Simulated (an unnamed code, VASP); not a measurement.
## H2O in two plane-wave programs

Wanted: the spread between two codes on one cell, functional and k mesh. The structure shown is the end of the VASP relaxation below.

Method: plane waves, with VASP 6.6.1 beside it; single point at PBE with D3(BJ), in the unnamed code.

**1. Set-up**

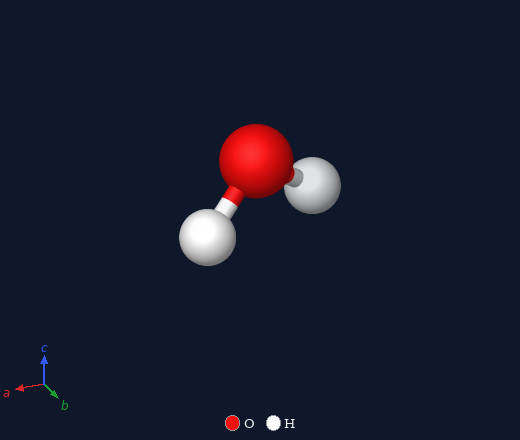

The cell as given, from a free direction (oxygen red, hydrogen white).

The cell holds 3 atoms: 1 O and 2 H. Its edges and angles: a = 13.000 Å, b = 12.500 Å, c = 13.000 Å, α = 90.0°, β = 90.0°, γ = 90.0°. Vacuum lies along a, b and c.

As a file:

```xyz
3
Lattice="13.0000 0.0000 0.0000 0.0000 12.5000 0.0000 0.0000 0.0000 13.0000" Properties=species:S:1:pos:R:3
O     6.5361    6.2349    6.8140
H     5.7786    5.9861    6.2570
H     7.2220    6.5135    6.1830
```

**2. VASP: relaxation, PBE with D3(BJ)**

This run makes the geometry at which the two programs are then compared.

Lines of VASP's logs that name or quote its potential files are left out.

INCAR

```
SYSTEM = H2O
PREC = Normal
ENCUT = 400
EDIFF = 1E-05
NELM = 120
ISMEAR = 0
SIGMA = 0.01
LREAL = .FALSE.
ALGO = Fast
GGA = PE
IVDW = 12
NBANDS = 10
LORBIT = 11
LWAVE = .FALSE.
LCHARG = .FALSE.
NCORE = 4
IBRION = 2
NSW = 40
ISIF = 2
EDIFFG = -0.03
POTIM = 0.4
MAXMIX = 40
ISYM = 0
```

POSCAR

```
H2O
1.0
   13.0000000000      0.0000000000      0.0000000000
    0.0000000000     12.5000000000      0.0000000000
    0.0000000000      0.0000000000     13.0000000000
O H
1 2
Direct
    0.5028240000      0.4987606800      0.5247115400
    0.4434901000      0.4785285100      0.4810807700
    0.5565099000      0.5214714900      0.4752884600
```

KPOINTS

```
Automatic mesh
0
Gamma
1 1 1
0 0 0
```

PAW data sets: O and H (PBE family, release 64).

On the command line:

```sh
> mpirun -np 4 vasp_gam
```

Numbers of over 12 decimals in the logs are rounded to 6 here.

Output:

```text
[banner, memory and clock lines left out]
running    4 mpi-ranks, on    1 nodes
 distrk:  each k-point on    4 cores,    1 groups
 distr:  one band on    4 cores,    1 groups

 POSCAR found type information on POSCAR O H
 POSCAR found :  2 types and       3 ions
 LDA part: xc-table for (Slater+PW92), standard interpolation
 POSCAR, INCAR and KPOINTS ok, starting setup
 FFT: planning ... GRIDC
 FFT: planning ... GRID_SOFT
 FFT: planning ... GRID
 WAVECAR not read
 entering main loop
       N       E                     dE             d eps       ncg     rms          rms(c)
DAV:   1     0.751660012103E+02    0.75166E+02   -0.16483E+03    28   0.308E+02
DAV:   2     0.111520487354E+02   -0.64014E+02   -0.63918E+02    38   0.737E+01
DAV:   3    -0.143658587729E+02   -0.25518E+02   -0.25432E+02    22   0.673E+01
DAV:   4    -0.161427966603E+02   -0.17769E+01   -0.17765E+01    22   0.223E+01
DAV:   5    -0.161598012704E+02   -0.17005E-01   -0.17005E-01    32   0.200E+00    0.771E+00
RMM:   6    -0.143117479914E+02    0.18481E+01   -0.59618E+00    20   0.149E+01    0.301E+00
RMM:   7    -0.142448189423E+02    0.66929E-01   -0.77383E-01    20   0.452E+00    0.206E+00
RMM:   8    -0.141846793179E+02    0.60140E-01   -0.13372E-01    20   0.246E+00    0.204E-01
RMM:   9    -0.141890868627E+02   -0.44075E-02   -0.52614E-02    21   0.913E-01    0.192E-01
RMM:  10    -0.141965300186E+02   -0.74432E-02   -0.58706E-03    20   0.473E-01    0.947E-02
RMM:  11    -0.142000420732E+02   -0.35121E-02   -0.34209E-03    20   0.363E-01    0.126E-01
RMM:  12    -0.142084179414E+02   -0.83759E-02   -0.28164E-02    20   0.882E-01    0.286E-01
RMM:  13    -0.142075587905E+02    0.85915E-03   -0.38124E-03    20   0.381E-01    0.163E-01
RMM:  14    -0.142078662535E+02   -0.30746E-03   -0.44333E-03    20   0.412E-01    0.356E-02
RMM:  15    -0.142090472431E+02   -0.11810E-02   -0.13176E-03    20   0.212E-01    0.492E-02
RMM:  16    -0.142094273900E+02   -0.38015E-03   -0.28571E-04    19   0.967E-02    0.566E-02
RMM:  17    -0.142095858211E+02   -0.15843E-03   -0.38463E-04    20   0.124E-01    0.959E-03
RMM:  18    -0.142096222988E+02   -0.36478E-04   -0.72165E-05    21   0.536E-02    0.104E-02
RMM:  19    -0.142096683733E+02   -0.46075E-04   -0.79286E-06    16   0.182E-02    0.239E-03
RMM:  20    -0.142096903791E+02   -0.22006E-04   -0.24045E-06    16   0.904E-03    0.584E-03
RMM:  21    -0.142097029811E+02   -0.12602E-04   -0.68933E-07    16   0.551E-03    0.557E-03
RMM:  22    -0.142097053000E+02   -0.23189E-05   -0.54594E-06    16   0.145E-02
   1 F= -.14219513E+02 E0= -.14219513E+02  d E =-.142195E+02
[... from here on, the cycles between the ionic steps are left out ...]
   2 F= -.14173382E+02 E0= -.14173382E+02  d E =0.461307E-01
   3 F= -.14233177E+02 E0= -.14233177E+02  d E =-.136640E-01
   4 F= -.14233144E+02 E0= -.14233144E+02  d E =-.136308E-01
   5 F= -.14233607E+02 E0= -.14233607E+02  d E =-.463274E-03
   6 F= -.14233747E+02 E0= -.14233747E+02  d E =-.602672E-03
   7 F= -.14233749E+02 E0= -.14233749E+02  d E =-.604492E-03
   8 F= -.14233749E+02 E0= -.14233749E+02  d E =-.605146E-03
   9 F= -.14233681E+02 E0= -.14233681E+02  d E =0.684424E-04
 trial-energy change:    0.000068  1 .order    0.000079   -0.000106    0.000263
 step:   0.2947(harm=  0.2947)  dis= 0.00038  next Energy=   -14.233764 (dE=-0.153E-04)
 bond charge predicted
       N       E                     dE             d eps       ncg     rms          rms(c)
DAV:   1    -0.142239690334E+02   -0.10289E-03   -0.66140E-03    20   0.674E-01    0.329E-02
RMM:   2    -0.142239569377E+02    0.12096E-04   -0.20893E-04    20   0.109E-01    0.147E-03
RMM:   3    -0.142239592914E+02   -0.23537E-05   -0.13634E-05    16   0.291E-02
  10 F= -.14233767E+02 E0= -.14233767E+02  d E =-.173993E-04
 curvature:  -0.15 expect dE=-0.388E-06 dE for cont linesearch -0.160E-06
 trial: gam=-0.08247 g(F)=  0.262E-05 g(S)=  0.000E+00 ort = 0.106E-04 (trialstep = 0.879E+00)
 search vector abs. value=  0.158E-05
 reached required accuracy - stopping structural energy minimisation
```

Hardware: 4 MPI ranks of Intel Xeon 6975P-C (Granite Rapids), shared host.

Parts of OUTCAR (step 2):

```text
ion  position               nearest neighbor table
   1  0.503  0.499  0.525-   3 0.99   2 0.99
   2  0.443  0.479  0.481-   1 0.99
   3  0.557  0.521  0.475-   1 0.99

 Found      1 irreducible k-points:

   k-points           NKPTS =      1   k-points in BZ     NKDIM =      1   number of bands    NBANDS=     10

   dimension x,y,z NGX =    64 NGY =   64 NGZ =   64
   dimension x,y,z NGXF=   128 NGYF=  128 NGZF=  128

   ENCUT  =  400.0 eV  29.40 Ry    5.42 a.u.  21.20 20.38 21.20*2*pi/ulx,y,z

   NELECT =       8.0000    total number of electrons

 k-points in reciprocal lattice and weights: Automatic mesh
   0.00000000  0.00000000  0.00000000       1.000

 Edisp (eV)   -0.00981

 average (electrostatic) potential at core
       1 -80.5957       2 -44.6314       3 -44.6310

 E-fermi :  -7.0372

 k-point     1 :       0.0000    0.0000    0.0000
  band No.  band energies     occupation
      1     -25.2551      2.00000
      2     -13.0553      2.00000
      3      -9.2245      2.00000
      4      -7.1632      2.00000
      5      -0.9659      0.00000
      6       0.1917      0.00000
      7       0.4517      0.00000
      8       0.7032      0.00000
      9       0.7281      0.00000
    ...

 Edisp (eV)   -0.00981

  Total      -0.72433    -0.84874    -0.78456     0.05689    -0.00505     0.00118
  in kB      -0.54935    -0.64371    -0.59503     0.04315    -0.00383     0.00089
  external pressure =       -0.60 kB  Pullay stress =        0.00 kB

  energy-cutoff  :      400.00
  volume of cell :     2112.50
      direct lattice vectors                 reciprocal lattice vectors
    13.000000000  0.000000000  0.000000000     0.076923077  0.000000000  0.000000000
     0.000000000 12.500000000  0.000000000     0.000000000  0.080000000  0.000000000
     0.000000000  0.000000000 13.000000000     0.000000000  0.000000000  0.076923077

 POSITION                                       TOTAL-FORCE (eV/Angst)
 -----------------------------------------------------------------------------------
      6.53613      6.23485      6.81403         0.001055      0.002485      0.005866
      5.77859      5.98612      6.25698        -0.000672     -0.001733     -0.004487
      7.22199      6.51354      6.18304        -0.000384     -0.000752     -0.001378
 -----------------------------------------------------------------------------------
    total drift:                               -0.004843      0.003070     -0.003848

  FREE ENERGIE OF THE ION-ELECTRON SYSTEM (eV)
  ---------------------------------------------------
  free  energy   TOTEN  =       -14.2337665806 eV

  energy  without entropy=      -14.2337665806  energy(sigma->0) =      -14.23376658

 reached required accuracy - stopping structural energy minimisation

 total charge
# of ion       s       p       d       tot
------------------------------------------
    1        1.591   3.615   0.000   5.206
    2        0.628   0.114   0.000   0.742
    3        0.627   0.114   0.000   0.741
--------------------------------------------------
tot          2.846   3.843   0.000   6.689
```

**3. The unnamed code: single point, PBE with D3(BJ)**

The unnamed code runs on its default PAW (the set named soft_2) files.

The same cell, functional, mesh and smearing now go to the unnamed code, which takes its cutoff from its data sets.

input.yaml

```yaml
crystal:
  lattice:
    - [13.0, 0.0, 0.0]
    - [0.0, 12.5, 0.0]
    - [0.0, 0.0, 13.0]
  atoms:
    - { symbol: O, position: [0.50277949, 0.49878823, 0.52415617] }
    - { symbol: H, position: [0.44450679, 0.4788893, 0.48130628] }
    - { symbol: H, position: [0.55553772, 0.52108315, 0.47561832] }
hamiltonian:
  xc: pbe
  pseudopotentials: { kind: paw }
  dispersion: d3bj
kpoints:
  mp_grid: { grid: [1, 1, 1] }
scf:
  occupations: { method: gaussian, width: 0.01 }
  n_extra_bands: 4
output:
  forces: true
  eigenvalues: true
```

On the command line:

```sh
> dft run input.yaml --threads 4 --pin off --max-ram 9216MiB --backend cpu --events-out ev --progress --plain --runs-dir out
```

Output:

```text
scf.n_extra_bands = 4 over 4 filled bands (N_el = 8.0): the run solves 8 bands
Engine: dft, aarch64-unknown-linux-gnu
Pseudopotentials: kind: paw
Pseudopotential: O, paw, valence charge 6, recommended cutoff 420 eV (normal), O.paw
Pseudopotential: H, paw, valence charge 1, recommended cutoff 420 eV (normal), H.paw
Functional definition: PBE
  parameter kappa = 0.804
  parameter beta = 0.066725
  exchange = pbe_x(kappa = kappa, mu = beta*pi^2/3)
  correlation = pbe_c(beta = beta)
Crystal: 3 atoms, lattice volume = 2112.500 Å³
Basis set: ecut = 420 eV, 41193 PW (Γ), exchange–correlation on 180×180×180 points (8 copies of the dense FFT grid, shifted against one another)
Bands: 8, of which v1, the nominal top of the filled ones, is band 4 counted from 1 (3 counted from 0)
Symmetry: 1 space group operations
Space group: P1 (ITA 1), of the structure as read, at distance tolerance 1.3e-4 Å
k-points: 1
Non-local potential: O, projectors of the file, l = 0: 2, l = 1: 2, l = 2: 1
Non-local potential: H, projectors of the file, l = 0: 2, l = 1: 1
PAW form: soft (Blöchl's): semilocal exchange-correlation on the pseudo side does not see the compensation charge
PAW one-centre angular grid: O, 110 points (default); XC on 64 Gauss nodes
PAW one-centre angular grid: H, 110 points (default); XC on 64 Gauss nodes
Initial density: superposition of atomic densities (neutral atoms: chi_scale 0, normalization atom), corrected by the library's trained network
Initial wavefunctions: pseudopotential atomic-orbital guess
Functional: x = pbe(κ = 0.804, μ = 0.219515), c = pbe(β = 0.066725)
SCF iter   1: F=—  HF=-599.229220 eV  |F-HF|=—  |Δ(HF+E_count)|=         —  Δρ=2.46e-4  dr2=2.51e-3  ethr=1.77e-3  ⟨swp⟩=11.0  Hψ=107  notcnv=0
preconditioner: auto → Resta (q_TF=auto, 1.077 Å⁻¹)  ε∞=1.0  [insulator: Δε(μ)=6.210 eV  Ē_g=9.873 eV  σ=0.010 eV  W_gap=1.00  n_scr=32 (ndim 8)  ℏωp=2.0 eV  f_vac=0.941  D(μ)=0.00/eV (n_scr^D=0)  ε∞_Penn≈1.0  vacuum switching on, ρ_ref=7.1e-3 e/Å³]
SCF iter   2: F=—  HF=-599.229579 eV  |F-HF|=—  |Δ(HF+E_count)|=   3.59e-4  Δρ=1.69e-4  dr2=4.23e-4  ethr=3.13e-5  ⟨swp⟩=3.0  Hψ=27  notcnv=0
SCF iter   3: F=—  HF=-599.230088 eV  |F-HF|=—  |Δ(HF+E_count)|=   5.10e-4  Δρ=5.49e-5  dr2=1.00e-4  ethr=5.29e-6  ⟨swp⟩=4.0  Hψ=21  notcnv=0
SCF iter   4: F=—  HF=-599.230296 eV  |F-HF|=—  |Δ(HF+E_count)|=   2.07e-4  Δρ=9.60e-6  dr2=1.69e-6  ethr=1.25e-6  ⟨swp⟩=5.0  Hψ=23  notcnv=0
SCF iter   5: F=—  HF=-599.230321 eV  |F-HF|=—  |Δ(HF+E_count)|=   2.49e-5  Δρ=2.87e-6  dr2=9.73e-8  ethr=2.11e-8  ⟨swp⟩=5.0  Hψ=22  notcnv=0
SCF iter   6: F=-599.230322 eV  HF=-599.230322 eV  |F-HF|=1.52e-9  |Δ(HF+E_count)|=   1.32e-6  Δρ=7.28e-7  dr2=4.17e-9  ethr=1.22e-9  ⟨swp⟩=14.0  Hψ=73  notcnv=0
SCF 1 converged in 6 iterations: F = -599.230322 eV  dr2 = 4.17e-9
  greatest PAW one-centre occupation: 0.869 electrons in one spin orbital (limit 2), on the O atom at site 0 (counted from 0), in its partial waves of l = 0
SCF converged after 6 iterations
Free energy (F): -599.230322 eV
Harris-Foulkes:  -599.230322 eV  (|F-HF|=1.52e-9)
Internal energy: -599.230322 eV  (E = F + TS)
E sigma→0 (E₀):  -599.230322 eV
Fermi energy:    -4.051390 eV
--- Per-component energies (eV) ---
  E_band       = -109.205116
  E_kinetic    = 201.942309
  E_local      = -1166.446525  (includes V_loc(G=0)·N_el)
  E_nonlocal   = 51.597768
  E_hartree    = 478.444670
  E_xc         = -90.518062
  E_vxc        = -115.601970  (∫ρ·V_xc dr)
  E_paw        = -159.594245  (= ΣΔE_a)
  E_vpaw       = -37.584830  (= ΣTr[D̂ρ^β])
  E_aug_tail   = -0.000046  (compensation charges beyond the density's cutoff)
  E_ewald      = 85.353617
  E_disp       = -0.009807  (pairwise vdW)
  E_smearing   = -0.000000  (= −TS)
  E_closure    = 0.000000  (closes the sum)
  Σ components = -599.230322   (vs F -599.230322, Δ=0.00e0)
--- Forces (eV/Å), atoms counted from 1 ---
  atom   1  O     -0.00444422     0.00428916    -0.12556815
  atom   2  H      0.15105217     0.05202768     0.05391933
  atom   3  H     -0.14662584    -0.05632231     0.07166152
  max |Σ_I F_I| component: 1.79e-5 eV/Å
--- Band table (eV) ---
  k-point 0: bands = ["-25.1829", "-13.0042", "-9.2555", "-7.1600", "-0.9428", "0.2107", "0.4641", "0.7206"]
```

Elapsed: 1.6 s, on 4 threads of Arm Neoverse V2, shared host; peak memory 0.97 GiB.

**4. Side by side**

Known differences besides the PAW data sets themselves: the cutoff is 420 eV in the unnamed code and 400 eV in VASP (PREC = Normal); VASP leaves aspherical gradient terms in its spheres out (LASPH is not set), the unnamed code keeps them. Total energies have different zeros and are not compared.

Both answers:

```csv
quantity,unnamed code,VASP,difference
gap on the k mesh (eV),6.217,6.197,+0.020
```

At this near-relaxed geometry the largest component of a force difference is 152 meV/Å.

**5. Looking for the cause**

The difference is large enough to ask for its cause, so further runs change the set-up of one program at a time, as the table lists.

```csv
run,r.m.s. force difference (meV/Å)
as above,92
The unnamed code's larger PAW set (cutoff 1000 eV),108
norm-conserving potentials (cutoff 1240 eV),119
```

Wall times of the further runs, in the table's order: the unnamed code 6.2 s and the unnamed code 5.8 s, on 4 threads of Arm Neoverse V2, shared host.

**6. Results**

| Property | Result |
| --- | --- |
| r.m.s. force difference (single point, PBE with D3(BJ)) | 92 meV/Å |

What this shows: The r.m.s. force difference is 92 meV/Å (single point, PBE with D3(BJ)), beyond the 12 meV/Å picked in this series as the mark of a large difference. For single point, PBE with D3(BJ): no further run halves the r.m.s. force difference; only the unnamed code's side was varied, and the unnamed code's runs with other potentials lie closer to each other than to VASP, which for this quantity points to VASP's side; this was not tested here. Differences of this kind measure data sets and numerical settings, not the functional's error against experiment.

[Lines on the potential files, build, host, timing and source positions are cut from VASP's logs without a mark.]

[Logs are printed without paths, hosts, clocks, repeated set-up lines and the standing remarks that a program may print on its own settings, such as how far it seeks lower states.]

[Hosts, paths, dates, database ids (printed as entryN), source tags and the programs' standing remarks are cut or masked in the printed files.]
